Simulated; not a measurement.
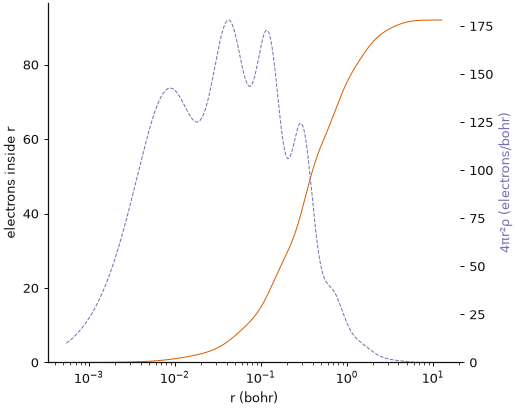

A free U atom in the configuration [Rn] 5f2 6d2 7s2 (5f5/2: 2, 6d3/2: 2). Method: Dirac Kohn-Sham, PBE, spin-unpolarised, spherical densities, finite nucleus; computed with the in-house radial solver.

The plot shows the number of electrons inside radius r (solid) and the radial density 4πr²ρ (dashed).

Q: Read the plot.

Answer: The count levels off at 92 electrons. Half of them lie within 0.343 bohr, 90 % within 1.57 bohr and 99 % within 4.37 bohr. The radial density has minima at 0.0180, 0.0743 and 0.208 bohr, where the count stands at 2.1, 10.9 and 30.1; these part the shells that the density resolves.

The run behind this needed 0.22 s of wall time on one thread (processor not recorded).
